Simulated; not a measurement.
# WSO (2H monolayer (Janus)): band edges against the vacuum level

Wanted: ionisation potential and electron affinity of WSO (2H monolayer (Janus)) from density functionals and G0W0.

Main program and level: unnamed code; density functionals and G0W0, plane waves, PAW, Coulomb interaction cut off across the vacuum.

### Step 1. Set-up

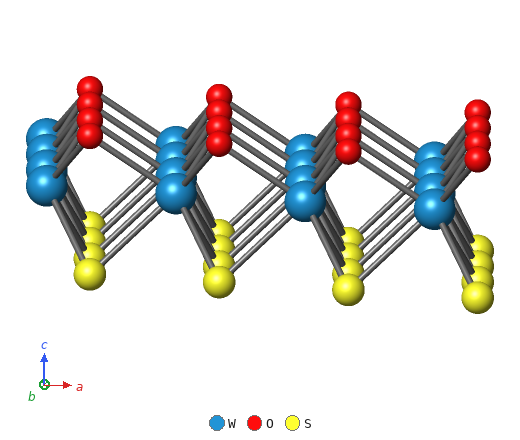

The cell as given, nearly edge on (tungsten blue, oxygen red, sulfur yellow). 4×4×1 cells are drawn.

The cell holds 3 atoms: 1 W, 1 O and 1 S. Its edges and angles: a = 3.005 Å, b = 3.005 Å, c = 28.800 Å, α = 90.0°, β = 90.0°, γ = 120.0°. Vacuum lies along c.

The structure was relaxed with PBE. The runs that relaxed it are not among those shown. Spin-orbit coupling is left out unless a step names it. The Coulomb interaction is cut off across the vacuum.

### Step 2. PBE, 9×9×1 mesh

The cheap functional maps the bands first; the places of the edges decide which points the dearer methods must see.

This step: DFT, PBE, plane waves, PAW; PAW set soft_1.

Contents of input.yaml:

```yaml
crystal:
  lattice:
    - [3.0054232082, 0.0, 0.0]
    - [-1.5027116041, 2.6027728474, 0.0]
    - [0.0, 0.0, 28.8]
  atoms:
    - { symbol: W, position: [0.3333333333, 0.6666666667, 0.5081420806] }
    - { symbol: O, position: [0.6666666667, 0.3333333333, 0.5486219072] }
    - { symbol: S, position: [0.6666666667, 0.3333333333, 0.4513780928] }
  periodic: [true, true, false]
kpoints:
  mp_grid: { grid: [9, 9, 1] }
  band_path:
    path:
      - [0, 0, 0]
      - [0.5, 0, 0]
      - [0.3333333333333, 0.3333333333333, 0]
      - [0, 0, 0]
    npoints: 10
hamiltonian:
  xc: pbe
  pseudopotentials: { kind: paw, paw: { folder: soft_1 } }
scf:
  occupations: { method: fermi_dirac, width: 0.02 }
  n_extra_bands: 5
output:
  eigenvalues: true
  write_density: true
  write_potential: true
  elf: true
  volumetric_format: npy
```

Run with:

```console
$ dft run input.yaml --threads 4 --pin off --max-ram 17510MiB --backend cpu --events-out ev --progress --plain --runs-dir out
```

Numbers of over 12 decimals in the logs are rounded to 6 here.

Output:

```text
scf.n_extra_bands = 5 over 13 filled bands (N_el = 26.0): the run solves 18 bands
Engine: dft, x86_64-unknown-linux-gnu
Pseudopotentials: kind: paw
Pseudopotential: W, paw, valence charge 14, recommended cutoff 420 eV (normal), soft_1/W.paw
Pseudopotential: O, paw, valence charge 6, recommended cutoff 420 eV (normal), soft_1/O.paw
Pseudopotential: S, paw, valence charge 6, recommended cutoff 420 eV (normal), soft_1/S.paw
Functional definition: PBE
  parameter kappa = 0.804
  parameter beta = 0.066725
  exchange = pbe_x(kappa = kappa, mu = beta*pi^2/3)
  correlation = pbe_c(beta = beta)
Crystal: 3 atoms, lattice volume = 225.286 Å³
Basis set: ecut = 420 eV, 4249 PW (Γ)
Bands: 18, of which v1, the nominal top of the filled ones, is band 13 counted from 1 (12 counted from 0)
Symmetry: 6 space group operations
Space group: P3m1 (ITA 156), of the structure as read, at distance tolerance 6.1e-5 Å
k-points: 12 of 81 (time reversal used)
Non-local potential: W, projectors of the file, l = 0: 3, l = 1: 2, l = 2: 2, l = 3: 1
Non-local potential: O, projectors of the file, l = 0: 2, l = 1: 2, l = 2: 1
Non-local potential: S, projectors of the file, l = 0: 2, l = 1: 2, l = 2: 1
PAW form: soft (Blöchl's): semilocal exchange-correlation on the pseudo side does not see the compensation charge
PAW one-centre angular grid: W, 590 points (default); XC on 64 Gauss nodes
PAW one-centre angular grid: O, 110 points (default); XC on 64 Gauss nodes
PAW one-centre angular grid: S, 110 points (default); XC on 64 Gauss nodes
Initial density: superposition of atomic densities (neutral atoms: chi_scale 0, normalization atom)
Initial wavefunctions: pseudopotential atomic-orbital guess
Functional: x = pbe(κ = 0.804, μ = 0.219515), c = pbe(β = 0.066725)
SCF iter   1: F=—  HF=-11858.380157 eV  |F-HF|=—  |Δ(HF+E_count)|=         —  Δρ=5.15e-2  dr2=7.16e0  ethr=3.10e-3  ⟨swp⟩=17.0  Hψ=2418  notcnv=0
preconditioner: auto → none  [insulator: Δε(μ)=2.181 eV  Ē_g=11.727 eV  σ=0.020 eV  W_gap=1.00  n_scr=16 (ndim 8)  ℏωp=10.5 eV  f_vac=0.775  D(μ)=0.00/eV (n_scr^D=0)  ε∞_Penn≈1.8]
SCF iter   2: F=—  HF=-11860.441007 eV  |F-HF|=—  |Δ(HF+E_count)|=    2.06e0  Δρ=9.11e-2  dr2=4.75e1  ethr=3.10e-3  ⟨swp⟩=6.6  Hψ=923  notcnv=0  defer=12  recentre
preconditioner: auto → LDOS  [insulator: Δε(μ)=0.096 eV  Ē_g=9.827 eV  σ=0.020 eV  W_gap=0.75  n_scr=16 (ndim 8)  ℏωp=10.5 eV  f_vac=0.781  D(μ)=1.68/eV (n_scr^D=10)  ε∞_Penn≈2.1  β→1.0]
SCF iter   3: F=—  HF=-11857.215096 eV  |F-HF|=—  |Δ(HF+E_count)|=    3.23e0  Δρ=2.75e-2  dr2=2.22e0  ethr=3.10e-3  ⟨swp⟩=5.6  Hψ=828  notcnv=0
SCF iter   4: F=—  HF=-11857.090426 eV  |F-HF|=—  |Δ(HF+E_count)|=   1.25e-1  Δρ=1.29e-2  dr2=2.92e0  ethr=3.10e-3  ⟨swp⟩=4.7  Hψ=670  notcnv=0  defer=12
SCF iter   5: F=—  HF=-11856.784616 eV  |F-HF|=—  |Δ(HF+E_count)|=   3.06e-1  Δρ=4.82e-3  dr2=6.45e-2  ethr=3.10e-3  ⟨swp⟩=3.9  Hψ=465  notcnv=0  defer=12
SCF iter   6: F=—  HF=-11856.781038 eV  |F-HF|=—  |Δ(HF+E_count)|=   3.58e-3  Δρ=1.46e-3  dr2=2.14e-2  ethr=2.48e-4  ⟨swp⟩=3.9  Hψ=559  notcnv=0  defer=12
SCF iter   7: F=—  HF=-11856.778970 eV  |F-HF|=—  |Δ(HF+E_count)|=   2.07e-3  Δρ=5.49e-4  dr2=2.15e-3  ethr=8.24e-5  ⟨swp⟩=3.2  Hψ=326  notcnv=0  defer=12
SCF iter   8: F=—  HF=-11856.779040 eV  |F-HF|=—  |Δ(HF+E_count)|=   7.00e-5  Δρ=2.10e-4  dr2=3.01e-4  ethr=8.26e-6  ⟨swp⟩=3.6  Hψ=516  notcnv=0  defer=12
SCF iter   9: F=—  HF=-11856.779016 eV  |F-HF|=—  |Δ(HF+E_count)|=   2.37e-5  Δρ=7.70e-5  dr2=3.21e-5  ethr=1.16e-6  ⟨swp⟩=3.2  Hψ=331  notcnv=0  defer=12
SCF iter  10: F=—  HF=-11856.778998 eV  |F-HF|=—  |Δ(HF+E_count)|=   1.83e-5  Δρ=3.87e-5  dr2=7.07e-6  ethr=1.24e-7  ⟨swp⟩=3.7  Hψ=446  notcnv=0  defer=12
SCF iter  11: F=—  HF=-11856.778997 eV  |F-HF|=—  |Δ(HF+E_count)|=   7.16e-7  Δρ=2.21e-5  dr2=2.87e-6  ethr=2.72e-8  ⟨swp⟩=1.9  Hψ=299  notcnv=0  defer=12
SCF iter  12: F=-11856.778997 eV  HF=-11856.778997 eV  |F-HF|=8.64e-8  |Δ(HF+E_count)|=   2.72e-7  Δρ=2.69e-6  dr2=9.04e-8  ethr=3.85e-10  ⟨swp⟩=16.6  Hψ=1426  notcnv=0
SCF 1 converged in 12 iterations: F = -11856.778997 eV  dr2 = 9.04e-8
[...]
NSCF: frozen V_eff on 31 k-points
WARN: The output density's exchange-correlation potential varies sharply where the density is thin. Do not read a vacuum level from v_tot or v_xc, or from such a field of the output density. On a cell that repeats whose density bears no net charge and no dipole along the vacuum's axis use v_es (v_loc + v_h of the components); under efield.dipole_correction with no amplitude use v_es + v_field, which holds any externa [...]
SCF converged after 12 iterations
Free energy (F): -11856.778997 eV
Harris-Foulkes:  -11856.778997 eV  (|F-HF|=8.64e-8)
Internal energy: -11856.778997 eV  (E = F + TS)
E sigma→0 (E₀):  -11856.778997 eV
Fermi energy:    -4.842684 eV
--- Per-component energies (eV) ---
  E_band       = -655.996255
  E_kinetic    = 694.718636
  E_local      = -47820.802204  (includes V_loc(G=0)·N_el)
  E_nonlocal   = 61.333535
  E_hartree    = 23513.777112
  E_xc         = -427.848014
  E_vxc        = -404.998057  (∫ρ·V_xc dr)
  E_paw        = -9348.069444  (= ΣΔE_a)
  E_vpaw       = -213.811907  (= ΣTr[D̂ρ^β])
  E_aug_tail   = 0.000891  (compensation charges beyond the density's cutoff)
  E_ewald      = 21470.110490
  E_smearing   = -0.000000  (= −TS)
  E_closure    = -0.000000  (closes the sum)
  Σ components = -11856.778997   (vs F -11856.778997, Δ=0.00e0)
--- Band table (eV; the first three rows and the last of 12) ---
  k-point 0: bands = [... 9 lower, -9.1036, -7.8392, -7.8392, -5.6121, -3.2753, -3.2753, -2.7478, -2.7478, ... 1 higher]
  k-point 1: bands = [... 9 lower, -9.1452, -8.2158, -8.0175, -5.8561, -3.4423, -3.2785, -3.0219, -2.4845, ... 1 higher]
  k-point 2: bands = [... 9 lower, -9.9395, -8.4802, -8.2252, -6.6090, -3.6604, -3.3128, -2.8127, -1.8292, ... 1 higher]
  k-point 11: bands = [... 9 lower, -10.6445, -9.8204, -8.8193, -6.5600, -4.0594, -2.4802, -1.6243, -0.8737, ... 1 higher]
```

It took 2.7 s on 4 threads of Intel Xeon 6975P-C (Granite Rapids), shared host; peak memory 0.5 GiB.

Reading the cycles: dr2 is the Hartree energy of the density residual (eV), the measure of convergence; HF is the Harris–Foulkes estimate of the energy, which meets the free energy F at convergence.

Numbers from this step:

```yaml
filled_bands: 13
gap: 1.553 eV
valence_top_at: Γ
conduction_bottom_at: K
least_direct_gap: 2.327 eV
cell_height: 28.80 Å
thickness_between_outer_atoms: 2.801 Å
ionisation_potential_top_face: 6.420 eV
electron_affinity_top_face: 4.867 eV
```

The gap is indirect, with the least direct gap 0.77 eV higher.

Table of planar mean of the electrostatic potential energy by height above the sheet's middle:

```csv
height above the sheet's middle (Å),planar mean of the electrostatic potential energy (eV)
-8,-0.808
-6,-0.808
-4,-0.824
-2,-9.34
0,-22.2
2,-2.71
4,0.805
6,0.808
8,0.808
```

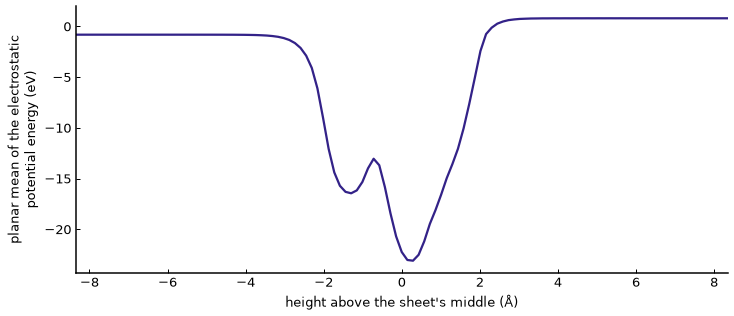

Planar mean of the electrostatic potential energy against height above the sheet's middle.

### Step 3. r2SCAN, 9×9×1 mesh

r2SCAN sits between gradient functionals and hybrids in what it does to gaps, at little more than semilocal cost.

This step: DFT, r2SCAN, plane waves, PAW; PAW set soft_1.

input.yaml, the sections that differ from step 2:

```yaml
kpoints:
  mp_grid: { grid: [9, 9, 1] }
  band_path:
    path:
      - [0.0, 0.0, 0.0]
      - [0.5, 0.0, 0.0]
      - [0.3333333333, 0.3333333333, 0.0]
      - [0.05, 0.0, 0.0]
    npoints: 1
hamiltonian:
  xc: r2scan
  pseudopotentials: { kind: paw, paw: { folder: soft_1 } }
scf:
  occupations: { method: fixed }
  n_extra_bands: 5
# crystal, output: as in step 2
```

Output:

```text
[...]
Crystal: 3 atoms, lattice volume = 225.286 Å³
Basis set: ecut = 500 eV, 5817 PW (Γ), exchange–correlation on 96×96×864 points (64 copies of the dense FFT grid, shifted against one another)
Bands: 18, of which v1, the nominal top of the filled ones, is band 13 counted from 1 (12 counted from 0)
Symmetry: 6 space group operations
[...]
k-points: 12 of 81 (time reversal used)
[...]
SCF iter   1: F=—  HF=-11875.330763 eV  |F-HF|=—  |Δ(HF+E_count)|=         —  Δρ=4.99e-2  dr2=6.91e0  dr2_τ=4.85e-1  ethr=3.10e-3  ⟨swp⟩=7.9  Hψ=1491  notcnv=0  defer=33
[...]
SCF iter  11: F=-11874.100455 eV  HF=-11874.100455 eV  |F-HF|=4.45e-9  |Δ(HF+E_count)|=   4.88e-8  Δρ=2.18e-6  dr2=1.03e-8  dr2_τ=1.38e-9  ethr=3.85e-10  ⟨swp⟩=22.6  Hψ=1972  notcnv=0
SCF 1 converged in 11 iterations: F = -11874.100455 eV  dr2 = 1.03e-8
[...]
NSCF: frozen V_eff on 4 k-points
[...]
SCF converged after 11 iterations
Free energy (F): -11874.100455 eV
[...]
Internal energy: -11874.100455 eV  (E = F + TS)
E sigma→0 (E₀):  -11874.100455 eV
Fermi energy:    -5.841176 eV
[...]
--- Band table (eV; the first three rows and the last of 12) ---
  k-point 0: bands = [... 9 lower, -9.4853, -8.1722, -8.1722, -5.8412, -3.2989, -3.2989, -2.7704, -2.7704, ... 1 higher]
  k-point 1: bands = [... 9 lower, -9.5339, -8.5593, -8.3545, -6.0941, -3.4700, -3.3310, -2.9951, -2.4757, ... 1 higher]
  k-point 2: bands = [... 9 lower, -10.3444, -8.8481, -8.5740, -6.8629, -3.6926, -3.3832, -2.7658, -1.7927, ... 1 higher]
  k-point 11: bands = [... 9 lower, -11.0737, -10.2173, -9.2199, -6.8194, -4.1812, -2.4741, -1.6118, -0.7797, ... 1 higher]
```

The job ended after 3.9 s (4 threads; peak memory 0.9 GiB; 14 s of CPU time).

This step gave:

| Property | Result |
| --- | --- |
| gap | 1.660 eV |
| valence top at | Γ |
| conduction bottom at | K |
| least direct gap | 2.538 eV |
| cell height | 28.8 Å |
| thickness between outer atoms | 2.801 Å |
| ionisation potential (top face) | 6.699 eV |
| electron affinity (top face) | 5.039 eV |

The gap stands +0.11 eV against PBE.

### Step 4. HSE06, 6×6×1 mesh

HSE06 mixes in a quarter of exact exchange at short range. Exchange couples all pairs of k points, which makes a full band path dear, so levels are read on the mesh and at chosen points.

This step: DFT, HSE06, plane waves, PAW; PAW set soft_1.

input.yaml: that of step 3 with these lines changed.

```diff
@@ -11,3 +11,3 @@
 kpoints:
-  mp_grid: { grid: [9, 9, 1] }
+  mp_grid: { grid: [6, 6, 1] }
   band_path:
@@ -20,3 +20,3 @@
 hamiltonian:
-  xc: r2scan
+  xc: hse06
   pseudopotentials: { kind: paw, paw: { folder: soft_1 } }
@@ -25,2 +25,3 @@
   n_extra_bands: 5
+  convergence: { dr2_threshold: 1.0e-10 }
 output:
```

Output:

```text
[...]
davidson cushion auto → on  (no smearing: the cushion is to keep the highest requested band from converging to the state above it; pin scf.eigensolver.cushion to override)
Crystal: 3 atoms, lattice volume = 225.286 Å³
Basis set: ecut = 420 eV, 4249 PW (Γ)
Bands: 18, of which v1, the nominal top of the filled ones, is band 13 counted from 1 (12 counted from 0)
Symmetry: 6 space group operations
[...]
k-points: 7 of 36 (time reversal used)
[...]
k-point 0: bands = [... 9 lower, -10.1304, -8.6100, -8.6100, -6.1466, -3.0255, -3.0255, -2.4412, -2.4412, ... 1 higher]
  k-point 1: bands = [... 9 lower, -10.4610, -9.3187, -8.9507, -6.8169, -3.3789, -3.1127, -2.6764, -1.7603, ... 1 higher]
  k-point 2: bands = [... 9 lower, -11.7934, -9.5950, -8.9725, -7.8925, -3.2996, -2.8920, -1.8995, -0.7444, ... 1 higher]
  k-point 6: bands = [... 9 lower, -11.9388, -10.9501, -9.8824, -7.1425, -4.0073, -2.1376, -1.2024, -0.3114, ... 1 higher]
  the weakly bound empty levels are not read free of the cell's end (exact_exchange)
[key lines of the parts left out:]
Free energy (F): -11857.797653 eV
Fermi energy:    -6.146556 eV
```

Elapsed: 26 s, on 4 threads; peak memory 2.5 GiB; 92 s of CPU time.

Numbers from this step:

```
gap                             : 2.139 eV
valence top at                  : Γ
conduction bottom at            : K
least direct gap                : 3.117 eV
ionisation potential (top face) : 7.079 eV
electron affinity (top face)    : 4.940 eV
```

The gap stands +0.59 eV against PBE.

### Step 5. PBE0, 6×6×1 mesh

PBE0 keeps its quarter of exact exchange at all distances, which suits crystals with ε∞ near 4 best.

This step: DFT, PBE0, plane waves, PAW; PAW set soft_1.

input.yaml: that of step 4 with these lines changed.

```diff
@@ -20,3 +20,3 @@
 hamiltonian:
-  xc: hse06
+  xc: pbe0
   pseudopotentials: { kind: paw, paw: { folder: soft_1 } }
@@ -25,3 +25,2 @@
   n_extra_bands: 5
-  convergence: { dr2_threshold: 1.0e-10 }
 output:
```

Output:

```text
[...]
Crystal: 3 atoms, lattice volume = 225.286 Å³
Basis set: ecut = 420 eV, 4249 PW (Γ)
Bands: 18, of which v1, the nominal top of the filled ones, is band 13 counted from 1 (12 counted from 0)
Symmetry: 6 space group operations
[...]
k-points: 7 of 36 (time reversal used)
[...]
k-point 0: bands = [... 9 lower, -10.5399, -8.9877, -8.9877, -6.4957, -2.6691, -2.6691, -2.0754, -2.0754, ... 1 higher]
  k-point 1: bands = [... 9 lower, -10.8662, -9.7118, -9.3346, -7.1836, -3.0236, -2.7566, -2.3128, -1.3837, ... 1 higher]
  k-point 2: bands = [... 9 lower, -12.1989, -9.9950, -9.3610, -8.2839, -2.9326, -2.5315, -1.5264, -0.3594, ... 1 higher]
  k-point 6: bands = [... 9 lower, -12.3518, -11.3550, -10.2825, -7.5033, -3.6755, -1.7681, -0.8181, 0.0767, ... 1 higher]
  the weakly bound empty levels are not read free of the cell's end (exact_exchange)
[key lines of the parts left out:]
Free energy (F): -11855.600235 eV
Fermi energy:    -6.495679 eV
```

Wall time 26 s (4 threads); peak memory 2.6 GiB; 92 s of CPU time.

This step gave:

```
gap                             : 2.820 eV
valence top at                  : Γ
conduction bottom at            : K
least direct gap                : 3.819 eV
ionisation potential (top face) : 7.434 eV
electron affinity (top face)    : 4.614 eV
```

The gap stands +1.27 eV against PBE.

### Step 6. G0W0@PBE, 84 bands, 6×6×1 mesh

Now the one-shot GW correction: screening in the RPA, then the self-energy of the levels asked for. This step takes PAW set soft_1 files.

This step: G0W0 on PBE, plane waves, PAW; PAW set soft_1.

Contents of input.yaml:

```yaml
crystal:
  lattice:
    - [3.0054232082, 0.0, 0.0]
    - [-1.5027116041, 2.6027728474, 0.0]
    - [0.0, 0.0, 28.8]
  atoms:
    - { symbol: W, position: [0.3333333333, 0.6666666667, 0.5081420806] }
    - { symbol: O, position: [0.6666666667, 0.3333333333, 0.5486219072] }
    - { symbol: S, position: [0.6666666667, 0.3333333333, 0.4513780928] }
  periodic: [true, true, false]
kpoints:
  mp_grid: { grid: [6, 6, 1] }
hamiltonian:
  xc: pbe
  pseudopotentials: { kind: paw, paw: { folder: soft_1 } }
scf:
  occupations: { method: fixed }
gw:
  n_empty_bands: 71
  ecut_chi: 27.0
  qp_bands: [v2, c2]
  qp_kpoints: band_edges
  screening: { model: contour_deformation }
```

Output:

```text
[...]
Crystal: 3 atoms, lattice volume = 225.286 Å³
Basis set: ecut = 420 eV, 4249 PW (Γ)
Bands: 17, of which v1, the nominal top of the filled ones, is band 13 counted from 1 (12 counted from 0)
Symmetry: 6 space group operations
[...]
k-points: 7 of 36 (time reversal used)
[...]
1    15     -3.3060   -16.0769    -3.1840   -20.5564  0.7474    -1.9539    -2.0105  root
[...]
6    12     -8.8183   -22.6665     3.9357   -18.5406  0.7115    -9.0096    -9.0085  root
     6    13     -6.5574   -20.0562     1.5036   -18.8674  0.7549    -6.2443    -6.2425  root
     6    14     -4.0578   -16.2961    -3.0747   -20.6418  0.7532    -2.7355    -2.7867  root
     6    15     -2.4784   -13.5900    -3.8454   -18.6833  0.7453    -1.1709    -1.2306  root
[key lines of the parts left out:]
SCF converged after 12 iterations
Free energy (F): -11856.779041 eV
Fermi energy:    -5.611183 eV
```

Elapsed: 6.7 s, on 4 threads; peak memory 0.72 GiB.

Numbers from this step:

| Item | Value |
| --- | --- |
| bands summed | 84 |
| plane waves in the screening matrix | 91 |
| G0W0 gap on the mesh | 2.633 eV |
| k of the valence top | 0, 0, 0 |
| k of the conduction bottom | 0.3333, 0.3333, 0 |
| starting gap on the mesh | 1.553 eV |
| least direct G0W0 gap on the computed points | 3.456 eV |

The gap on the mesh goes from 1.55 eV to 2.63 eV, a correction of +1.08 eV. Between the two edge states, bare exchange in place of the xc potential would open the gap by 5.83 eV, and correlation takes back 4.75 eV.

### Step 7. G0W0@PBE, 215 bands, 6×6×1 mesh

Bands and screening cutoff are moved together, since each hides the error of the other.

input.yaml: that of step 6 with these lines changed.

```diff
@@ -18,4 +18,4 @@
 gw:
-  n_empty_bands: 71
-  ecut_chi: 27.0
+  n_empty_bands: 202
+  ecut_chi: 54.0
   qp_bands: [v2, c2]
```

Output:

```text
[...]
Crystal: 3 atoms, lattice volume = 225.286 Å³
Basis set: ecut = 420 eV, 4249 PW (Γ)
Bands: 17, of which v1, the nominal top of the filled ones, is band 13 counted from 1 (12 counted from 0)
Symmetry: 6 space group operations
[...]
k-points: 7 of 36 (time reversal used)
[...]
1    15     -3.3060   -16.0769    -3.4926   -20.5564  0.7368    -2.2917    -2.3192  root
[...]
6    12     -8.8183   -22.6665     3.8723   -18.5406  0.7016    -9.0737    -9.0719  root
     6    13     -6.5574   -20.0562     1.1432   -18.8674  0.7459    -6.6029    -6.6029  root
     6    14     -4.0578   -16.2961    -3.4632   -20.6418  0.7453    -3.1562    -3.1753  root
     6    15     -2.4784   -13.5900    -4.1282   -18.6833  0.7372    -1.4815    -1.5133  root
[key lines of the parts left out:]
SCF converged after 12 iterations
Free energy (F): -11856.779041 eV
Fermi energy:    -5.611183 eV
```

Run time: 19 s. Hardware: 4 threads; peak memory 1.5 GiB.

Numbers from this step:

```yaml
bands_summed: 215
plane_waves_in_the_screening_matrix: 197
g0w0_gap_on_the_mesh: 2.436 eV
k_of_the_valence_top: 0, 0, 0
k_of_the_conduction_bottom: 0.3333, 0.3333, 0
starting_gap_on_the_mesh: 1.553 eV
least_direct_g0w0_gap_on_the_computed_points: 3.375 eV
```

Against the run with 6×6×1 mesh, 71 empty bands, screening to 27 eV, PAW set soft_1 files, the gap moves by −0.20 eV.

[end of part 1 of 2]

[Paths, hosts, dates, memory and timing lines, banners, echoed tables and standing remarks are left out of the program output.]

[Logs are printed without paths, hosts, clocks, repeated set-up lines and the standing remarks that a program may print on its own settings, such as how far it seeks lower states.]

[Runs of the session that timed out or met a known fault of the program may be left out.]

[Cells called generated may have been cut or substituted from an entry of the Crystallography Open Database or the Materials Project.]

[Hosts, paths, dates, database ids (printed as entryN), source tags and the programs' standing remarks are cut or masked in the printed files.]
